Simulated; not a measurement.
# Molecular dynamics, with input and output: BNH$_{2}$ClF (part 2 of 4)

Continued. System: BNH$_{2}$ClF. Method: RKS BHLYP/6-31G*. It belongs to a series of runs on one base structure; here: dynamics from the start.

Geometry of the input (Å):
```
B  -0.0162  0.0111  0.0805
N  -0.0161  -0.0014  1.4644
H  -0.8489  -0.0819  2.0117
H  0.8331  0.0706  1.9904
F  1.1116  0.1194  -0.5978
Cl -1.5311  -0.1179  -0.8291
```

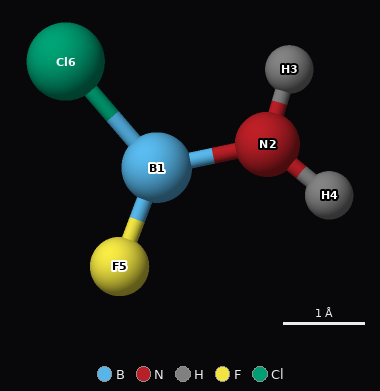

**Figure 1.** The geometry at step 135 of the log (ball-and-stick view, seen on its broad side; atoms are numbered from 1 in the order of the input).

Output, continued
```
md step    95: t =    95.00 fs  T =   142.7 K  F+E_penalty+E_count = -17439.68381115 eV  E_kin = 0.073796 eV  conserved = -17439.70332499 eV  (31 SCF iters)
md step    96: t =    96.00 fs  T =   173.3 K  F+E_penalty+E_count = -17439.70160028 eV  E_kin = 0.089602 eV  conserved = -17439.70577827 eV  (31 SCF iters)
md step    97: t =    97.00 fs  T =   191.4 K  F+E_penalty+E_count = -17439.71157100 eV  E_kin = 0.098983 eV  conserved = -17439.70689442 eV  (30 SCF iters)
md step    98: t =    98.00 fs  T =   171.1 K  F+E_penalty+E_count = -17439.69879122 eV  E_kin = 0.088463 eV  conserved = -17439.70513585 eV  (30 SCF iters)
md step    99: t =    99.00 fs  T =   159.3 K  F+E_penalty+E_count = -17439.69036763 eV  E_kin = 0.082389 eV  conserved = -17439.70322987 eV  (30 SCF iters)
md step   100: t =   100.00 fs  T =   195.0 K  F+E_penalty+E_count = -17439.71091453 eV  E_kin = 0.100823 eV  conserved = -17439.70580832 eV  (31 SCF iters)
md step   101: t =   101.00 fs  T =   217.4 K  F+E_penalty+E_count = -17439.72418904 eV  E_kin = 0.112388 eV  conserved = -17439.70803643 eV  (26 SCF iters)
md step   102: t =   102.00 fs  T =   172.4 K  F+E_penalty+E_count = -17439.69777759 eV  E_kin = 0.089154 eV  conserved = -17439.70532512 eV  (30 SCF iters)
md step   103: t =   103.00 fs  T =   117.3 K  F+E_penalty+E_count = -17439.66636109 eV  E_kin = 0.060668 eV  conserved = -17439.70273375 eV  (31 SCF iters)
md step   104: t =   104.00 fs  T =   117.6 K  F+E_penalty+E_count = -17439.66721083 eV  E_kin = 0.060815 eV  conserved = -17439.70371786 eV  (31 SCF iters)
md step   105: t =   105.00 fs  T =   151.2 K  F+E_penalty+E_count = -17439.68693903 eV  E_kin = 0.078191 eV  conserved = -17439.70640065 eV  (30 SCF iters)
md step   106: t =   106.00 fs  T =   151.9 K  F+E_penalty+E_count = -17439.68742160 eV  E_kin = 0.078522 eV  conserved = -17439.70692552 eV  (30 SCF iters)
md step   107: t =   107.00 fs  T =   112.9 K  F+E_penalty+E_count = -17439.66388346 eV  E_kin = 0.058376 eV  conserved = -17439.70386160 eV  (31 SCF iters)
md step   108: t =   108.00 fs  T =   112.2 K  F+E_penalty+E_count = -17439.66173711 eV  E_kin = 0.058003 eV  conserved = -17439.70237717 eV  (32 SCF iters)
md step   109: t =   109.00 fs  T =   175.7 K  F+E_penalty+E_count = -17439.69855510 eV  E_kin = 0.090864 eV  conserved = -17439.70671270 eV  (32 SCF iters)
md step   110: t =   110.00 fs  T =   207.6 K  F+E_penalty+E_count = -17439.71569075 eV  E_kin = 0.107362 eV  conserved = -17439.70784907 eV  (30 SCF iters)
md step   111: t =   111.00 fs  T =   171.2 K  F+E_penalty+E_count = -17439.69287712 eV  E_kin = 0.088505 eV  conserved = -17439.70437118 eV  (32 SCF iters)
md step   112: t =   112.00 fs  T =   143.7 K  F+E_penalty+E_count = -17439.67643236 eV  E_kin = 0.074322 eV  conserved = -17439.70250288 eV  (32 SCF iters)
md step   113: t =   113.00 fs  T =   175.2 K  F+E_penalty+E_count = -17439.69412210 eV  E_kin = 0.090582 eV  conserved = -17439.70433672 eV  (33 SCF iters)
md step   114: t =   114.00 fs  T =   219.1 K  F+E_penalty+E_count = -17439.71932872 eV  E_kin = 0.113269 eV  conserved = -17439.70735025 eV  (32 SCF iters)
md step   115: t =   115.00 fs  T =   201.4 K  F+E_penalty+E_count = -17439.70939606 eV  E_kin = 0.104144 eV  conserved = -17439.70705086 eV  (31 SCF iters)
md step   116: t =   116.00 fs  T =   142.0 K  F+E_penalty+E_count = -17439.67357046 eV  E_kin = 0.073415 eV  conserved = -17439.70236121 eV  (32 SCF iters)
md step   117: t =   117.00 fs  T =   149.7 K  F+E_penalty+E_count = -17439.67727035 eV  E_kin = 0.077400 eV  conserved = -17439.70242804 eV  (32 SCF iters)
md step   118: t =   118.00 fs  T =   219.8 K  F+E_penalty+E_count = -17439.71829719 eV  E_kin = 0.113626 eV  conserved = -17439.70768053 eV  (25 SCF iters)
md step   119: t =   119.00 fs  T =   235.6 K  F+E_penalty+E_count = -17439.72531175 eV  E_kin = 0.121817 eV  conserved = -17439.70704285 eV  (31 SCF iters)
md step   120: t =   120.00 fs  T =   197.4 K  F+E_penalty+E_count = -17439.70113100 eV  E_kin = 0.102039 eV  conserved = -17439.70312929 eV  (31 SCF iters)
md step   121: t =   121.00 fs  T =   198.5 K  F+E_penalty+E_count = -17439.70036154 eV  E_kin = 0.102615 eV  conserved = -17439.70222184 eV  (31 SCF iters)
md step   122: t =   122.00 fs  T =   264.7 K  F+E_penalty+E_count = -17439.73706506 eV  E_kin = 0.136854 eV  conserved = -17439.70518531 eV  (31 SCF iters)
md step   123: t =   123.00 fs  T =   318.4 K  F+E_penalty+E_count = -17439.76749836 eV  E_kin = 0.164620 eV  conserved = -17439.70843212 eV  (30 SCF iters)
md step   124: t =   124.00 fs  T =   283.9 K  F+E_penalty+E_count = -17439.74714858 eV  E_kin = 0.146782 eV  conserved = -17439.70644533 eV  (30 SCF iters)
md step   125: t =   125.00 fs  T =   220.6 K  F+E_penalty+E_count = -17439.70880275 eV  E_kin = 0.114043 eV  conserved = -17439.70123028 eV  (30 SCF iters)
md step   126: t =   126.00 fs  T =   239.5 K  F+E_penalty+E_count = -17439.72119546 eV  E_kin = 0.123839 eV  conserved = -17439.70416406 eV  (31 SCF iters)
md step   127: t =   127.00 fs  T =   280.8 K  F+E_penalty+E_count = -17439.74649934 eV  E_kin = 0.145195 eV  conserved = -17439.70846329 eV  (31 SCF iters)
md step   128: t =   128.00 fs  T =   243.2 K  F+E_penalty+E_count = -17439.72389231 eV  E_kin = 0.125735 eV  conserved = -17439.70563031 eV  (31 SCF iters)
md step   129: t =   129.00 fs  T =   181.0 K  F+E_penalty+E_count = -17439.68779859 eV  E_kin = 0.093604 eV  conserved = -17439.70190101 eV  (31 SCF iters)
md step   130: t =   130.00 fs  T =   189.4 K  F+E_penalty+E_count = -17439.69230817 eV  E_kin = 0.097953 eV  conserved = -17439.70226595 eV  (32 SCF iters)
md step   131: t =   131.00 fs  T =   259.8 K  F+E_penalty+E_count = -17439.73229869 eV  E_kin = 0.134308 eV  conserved = -17439.70614786 eV  (31 SCF iters)
md step   132: t =   132.00 fs  T =   290.7 K  F+E_penalty+E_count = -17439.75067567 eV  E_kin = 0.150304 eV  conserved = -17439.70879691 eV  (31 SCF iters)
md step   133: t =   133.00 fs  T =   228.8 K  F+E_penalty+E_count = -17439.71438669 eV  E_kin = 0.118295 eV  conserved = -17439.70472686 eV  (30 SCF iters)
md step   134: t =   134.00 fs  T =   178.6 K  F+E_penalty+E_count = -17439.68428644 eV  E_kin = 0.092318 eV  conserved = -17439.70075352 eV  (31 SCF iters)
md step   135: t =   135.00 fs  T =   220.6 K  F+E_penalty+E_count = -17439.71134131 eV  E_kin = 0.114042 eV  conserved = -17439.70623456 eV  (25 SCF iters)
md step   136: t =   136.00 fs  T =   240.8 K  F+E_penalty+E_count = -17439.72405597 eV  E_kin = 0.124489 eV  conserved = -17439.70866483 eV  (30 SCF iters)
md step   137: t =   137.00 fs  T =   170.1 K  F+E_penalty+E_count = -17439.68314814 eV  E_kin = 0.087933 eV  conserved = -17439.70444553 eV  (31 SCF iters)
md step   138: t =   138.00 fs  T =   102.1 K  F+E_penalty+E_count = -17439.64462585 eV  E_kin = 0.052789 eV  conserved = -17439.70116097 eV  (32 SCF iters)
md step   139: t =   139.00 fs  T =   124.8 K  F+E_penalty+E_count = -17439.65751217 eV  E_kin = 0.064538 eV  conserved = -17439.70239839 eV  (24 SCF iters)
md step   140: t =   140.00 fs  T =   205.5 K  F+E_penalty+E_count = -17439.70335842 eV  E_kin = 0.106231 eV  conserved = -17439.70671938 eV  (31 SCF iters)
md step   141: t =   141.00 fs  T =   234.2 K  F+E_penalty+E_count = -17439.71966423 eV  E_kin = 0.121099 eV  conserved = -17439.70837823 eV  (31 SCF iters)
md step   142: t =   142.00 fs  T =   186.9 K  F+E_penalty+E_count = -17439.68949790 eV  E_kin = 0.096626 eV  conserved = -17439.70288532 eV  (30 SCF iters)
md step   143: t =   143.00 fs  T =   190.7 K  F+E_penalty+E_count = -17439.68982362 eV  E_kin = 0.098576 eV  conserved = -17439.70144247 eV  (31 SCF iters)
md step   144: t =   144.00 fs  T =   270.6 K  F+E_penalty+E_count = -17439.73779343 eV  E_kin = 0.139916 eV  conserved = -17439.70829285 eV  (31 SCF iters)
md step   145: t =   145.00 fs  T =   278.4 K  F+E_penalty+E_count = -17439.74198013 eV  E_kin = 0.143968 eV  conserved = -17439.70865431 eV  (31 SCF iters)
md step   146: t =   146.00 fs  T =   187.4 K  F+E_penalty+E_count = -17439.68981039 eV  E_kin = 0.096892 eV  conserved = -17439.70372287 eV  (31 SCF iters)
md step   147: t =   147.00 fs  T =   115.5 K  F+E_penalty+E_count = -17439.64999739 eV  E_kin = 0.059707 eV  conserved = -17439.70120145 eV  (31 SCF iters)
md step   148: t =   148.00 fs  T =   132.2 K  F+E_penalty+E_count = -17439.66079792 eV  E_kin = 0.068343 eV  conserved = -17439.70347276 eV  (32 SCF iters)
md step   149: t =   149.00 fs  T =   177.1 K  F+E_penalty+E_count = -17439.68823188 eV  E_kin = 0.091547 eV  conserved = -17439.70785613 eV  (30 SCF iters)
md step   150: t =   150.00 fs  T =   147.7 K  F+E_penalty+E_count = -17439.67197529 eV  E_kin = 0.076372 eV  conserved = -17439.70694641 eV  (31 SCF iters)
md step   151: t =   151.00 fs  T =    85.8 K  F+E_penalty+E_count = -17439.63298325 eV  E_kin = 0.044380 eV  conserved = -17439.70008163 eV  (31 SCF iters)
md step   152: t =   152.00 fs  T =   137.6 K  F+E_penalty+E_count = -17439.66221995 eV  E_kin = 0.071156 eV  conserved = -17439.70269779 eV  (26 SCF iters)
md step   153: t =   153.00 fs  T =   248.0 K  F+E_penalty+E_count = -17439.72552317 eV  E_kin = 0.128241 eV  conserved = -17439.70920461 eV  (30 SCF iters)
md step   154: t =   154.00 fs  T =   262.6 K  F+E_penalty+E_count = -17439.73069396 eV  E_kin = 0.135757 eV  conserved = -17439.70722283 eV  (30 SCF iters)
md step   155: t =   155.00 fs  T =   206.9 K  F+E_penalty+E_count = -17439.69709732 eV  E_kin = 0.106998 eV  conserved = -17439.70269352 eV  (31 SCF iters)
md step   156: t =   156.00 fs  T =   195.0 K  F+E_penalty+E_count = -17439.68983504 eV  E_kin = 0.100827 eV  conserved = -17439.70186041 eV  (32 SCF iters)
md step   157: t =   157.00 fs  T =   250.0 K  F+E_penalty+E_count = -17439.72161234 eV  E_kin = 0.129275 eV  conserved = -17439.70547577 eV  (32 SCF iters)
md step   158: t =   158.00 fs  T =   276.7 K  F+E_penalty+E_count = -17439.73881702 eV  E_kin = 0.143076 eV  conserved = -17439.70919195 eV  (31 SCF iters)
md step   159: t =   159.00 fs  T =   197.7 K  F+E_penalty+E_count = -17439.69382725 eV  E_kin = 0.102200 eV  conserved = -17439.70533051 eV  (31 SCF iters)
md step   160: t =   160.00 fs  T =   118.8 K  F+E_penalty+E_count = -17439.64690542 eV  E_kin = 0.061448 eV  conserved = -17439.69932903 eV  (32 SCF iters)
md step   161: t =   161.00 fs  T =   166.3 K  F+E_penalty+E_count = -17439.67647883 eV  E_kin = 0.085974 eV  conserved = -17439.70455020 eV  (32 SCF iters)
md step   162: t =   162.00 fs  T =   234.1 K  F+E_penalty+E_count = -17439.71541686 eV  E_kin = 0.121039 eV  conserved = -17439.70867862 eV  (30 SCF iters)
md step   163: t =   163.00 fs  T =   211.9 K  F+E_penalty+E_count = -17439.70020505 eV  E_kin = 0.109542 eV  conserved = -17439.70523882 eV  (31 SCF iters)
md step   164: t =   164.00 fs  T =   168.3 K  F+E_penalty+E_count = -17439.67371841 eV  E_kin = 0.087040 eV  conserved = -17439.70148695 eV  (32 SCF iters)
md step   165: t =   165.00 fs  T =   201.5 K  F+E_penalty+E_count = -17439.69116828 eV  E_kin = 0.104168 eV  conserved = -17439.70204416 eV  (25 SCF iters)
these checks for a lower state are left out or cut short: starts, cluster_reference, orbital_swaps, neighbouring_geometries, increment
718 factors; integrals over basis functions are off by at most 4.2e-4 eV
mean field evaluation 1312: about -17439.7438 eV, gradient 8.1e-5 eV
mean field -17439.74384302 eV, -640.8987651480 hartree, gradient 1.0e-5 eV, S^2 0.000000; 0 other end points of the search recorded, 0 dependent functions left out
the calculation of the forces begins
reference -17439.74396322 eV, -640.8987695651 hartree; 20, 20 occupied and 48, 48 virtual orbitals, 718 factors
718 factors; integrals over basis functions are off by at most 4.2e-4 eV
mean field -17439.74384302 eV, -640.8987651480 hartree, gradient 1.0e-5 eV, S^2 0.000000; 1 other end points of the search recorded, 0 dependent functions left out
the calculation of the forces begins
reference -17439.74396322 eV, -640.8987695651 hartree; 20, 20 occupied and 48, 48 virtual orbitals, 718 factors
md step   166: t =   166.00 fs  T =   295.1 K  F+E_penalty+E_count = -17439.74384302 eV  E_kin = 0.152556 eV  conserved = -17439.70664287 eV  (25 SCF iters)
```

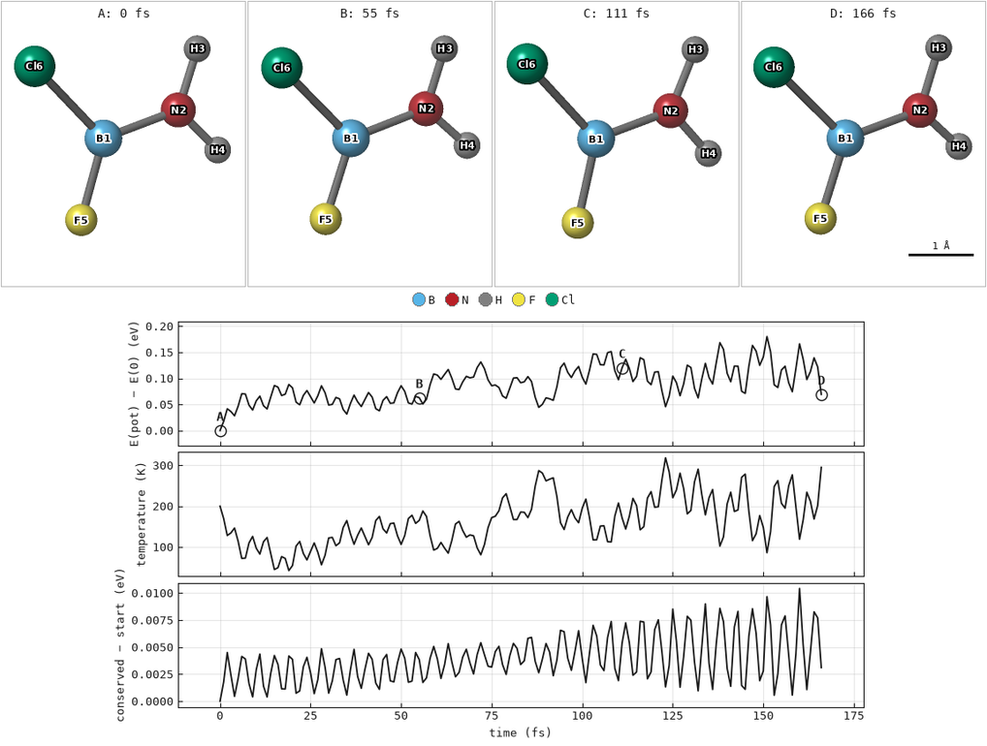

**Figure 2.** Frames of the molecular dynamics (ball-and-stick, seen at a tilt) above the curves, on which the letters mark them. The trajectory kept here has 167 frames over 166 fs. The temperature starts at 200 K, ranges from 42 to 318 K and averages 200 K over the second half. The potential energy ends 0.069 eV above its first value. The conserved quantity stays within 0.01 eV. After an unweighted best fit of the last frame on the first, the root-mean-square displacement is 0.06 Å.

```
Total energy: -17439.74396322 eV, -640.8987695651 hartree
Atom 0 at    -0.017636    -0.027840     0.093538 Å, force     0.106876     0.545614     0.623644 eV/Å
Atom 1 at     0.001375     0.008807     1.494329 Å, force    -1.145647    -0.350527     0.118626 eV/Å
Atom 2 at    -0.873733    -0.150201     2.006273 Å, force     1.062053     0.275286    -0.405953 eV/Å
Atom 3 at     0.812827     0.177420     2.076102 Å, force    -0.362432    -0.183769    -0.494840 eV/Å
Atom 4 at     1.085066     0.121537    -0.604426 Å, force     0.391590    -0.084251    -0.083018 eV/Å
Atom 5 at    -1.522127    -0.112260    -0.843683 Å, force    -0.052440    -0.202355     0.241541 eV/Å
Dipole moment:     0.094894    -0.013356     0.631341 e Å
```

Trajectory as extended XYZ (Å, eV, eV/Å), 68 of the 167 frames kept, from step=0 to step=166
```
6
Properties=species:S:1:pos:R:3:forces:R:3 step=0 time_fs=0.0 energy=-17439.81316 temperature=200.0
B    -0.0162    0.0111    0.0805   -0.0030  -0.0004   0.0040
N    -0.0161   -0.0014    1.4644    0.0021   0.0002  -0.0018
H    -0.8489   -0.0819    2.0117    0.0047   0.0004  -0.0016
H     0.8331    0.0706    1.9904   -0.0023  -0.0002   0.0028
F     1.1116    0.1194   -0.5978    0.0026   0.0002   0.0002
Cl   -1.5311   -0.1179   -0.8291   -0.0040  -0.0003  -0.0037
6
Properties=species:S:1:pos:R:3:forces:R:3 step=2 time_fs=2.0 energy=-17439.77145 temperature=128.1
B    -0.0153    0.0126    0.0683   -0.0949  -0.0274   0.8106
N    -0.0145   -0.0031    1.4679   -1.4784  -0.0811  -1.4299
H    -0.8350   -0.0555    2.0347   -0.1644  -0.0398  -0.1371
H     0.8034    0.0575    1.9805    1.6886   0.1403   0.8915
F     1.1195    0.1206   -0.5942   -0.0184  -0.0135  -0.0973
Cl   -1.5358   -0.1187   -0.8291    0.0675   0.0215  -0.0376
6
Properties=species:S:1:pos:R:3:forces:R:3 step=5 time_fs=5.0 energy=-17439.76649 temperature=114.1
B    -0.0144    0.0147    0.0558   -0.0788  -0.0436   1.3986
N    -0.0175   -0.0059    1.4671    0.9249   0.1216  -0.1318
H    -0.8258   -0.0191    2.0579   -0.1328  -0.0752  -0.3107
H     0.8498    0.0457    2.0098   -0.7343  -0.0106  -0.7244
F     1.1312    0.1223   -0.5890   -0.1498  -0.0434  -0.1610
Cl   -1.5428   -0.1198   -0.8293    0.1708   0.0511  -0.0706
6
Properties=species:S:1:pos:R:3:forces:R:3 step=7 time_fs=7.0 energy=-17439.74317 temperature=72.7
B    -0.0142    0.0159    0.0534    0.0064  -0.0444   1.3716
N    -0.0177   -0.0074    1.4653    1.3044   0.1595   0.1342
H    -0.8265    0.0018    2.0596   -0.0201  -0.0966  -0.3593
H     0.8658    0.0385    2.0078   -1.2270  -0.0200  -0.9678
F     1.1386    0.1233   -0.5860   -0.3282  -0.0697  -0.1244
Cl   -1.5472   -0.1205   -0.8294    0.2646   0.0712  -0.0543
6
Properties=species:S:1:pos:R:3:forces:R:3 step=10 time_fs=10.0 energy=-17439.75623 temperature=96.9
B    -0.0138    0.0175    0.0586    0.1465  -0.0469   0.7859
N    -0.0131   -0.0090    1.4621   -1.1761   0.0571  -1.4595
H    -0.8296    0.0260    2.0380   -0.0807  -0.1211  -0.1352
H     0.8271    0.0278    1.9524    1.3230   0.1179   0.7637
F     1.1485    0.1246   -0.5819   -0.6601  -0.1101   0.0143
Cl   -1.5532   -0.1214   -0.8298    0.4474   0.1032   0.0309
6
Properties=species:S:1:pos:R:3:forces:R:3 step=12 time_fs=12.0 energy=-17439.76562 temperature=112.8
B    -0.0129    0.0183    0.0659    0.2347  -0.0447   0.0564
N    -0.0125   -0.0097    1.4559   -0.6798   0.0705  -1.0330
H    -0.8349    0.0366    2.0157   -0.1394  -0.1241   0.1100
H     0.8418    0.0251    1.9373    0.8646   0.1075   0.6600
F     1.1535    0.1251   -0.5791   -0.8428  -0.1308   0.1056
Cl   -1.5567   -0.1219   -0.8300    0.5628   0.1216   0.1010
6
Properties=species:S:1:pos:R:3:forces:R:3 step=15 time_fs=15.0 energy=-17439.72688 temperature=44.6
B    -0.0099    0.0192    0.0763    0.2640  -0.0418  -1.1259
N    -0.0132   -0.0104    1.4431    1.3329   0.1679   1.2158
H    -0.8500    0.0434    1.9901    0.1871  -0.1434   0.1301
H     0.8951    0.0276    1.9458   -1.5497   0.0168  -0.5491
F     1.1578    0.1255   -0.5745   -0.9341  -0.1400   0.1386
Cl   -1.5607   -0.1223   -0.8300    0.6998   0.1406   0.1905
6
Properties=species:S:1:pos:R:3:forces:R:3 step=17 time_fs=17.0 energy=-17439.74604 temperature=76.4
B    -0.0068    0.0196    0.0789    0.1228  -0.0564  -1.5146
N    -0.0098   -0.0104    1.4377    0.1782   0.1373   1.1567
H    -0.8537    0.0412    1.9795    0.3119  -0.1522   0.0635
H     0.8714    0.0307    1.9327   -0.5483   0.0509   0.0076
F     1.1583    0.1253   -0.5711   -0.8353  -0.1264   0.0580
Cl   -1.5625   -0.1225   -0.8298    0.7707   0.1468   0.2288
```

The BHLYP/6-31G* dynamics run behind this (6 atoms in its input) needed 4.6 min of wall time on one thread of Intel Xeon Platinum 8488C (Sapphire Rapids), with a peak memory of 0.14 GiB. The command was `dft run input.yaml --threads 1 --pin off --max-ram 2048MiB --backend cpu --events-out ev --progress --plain --runs-dir out`. The host was shared, so the time is rough. The program was a development build.
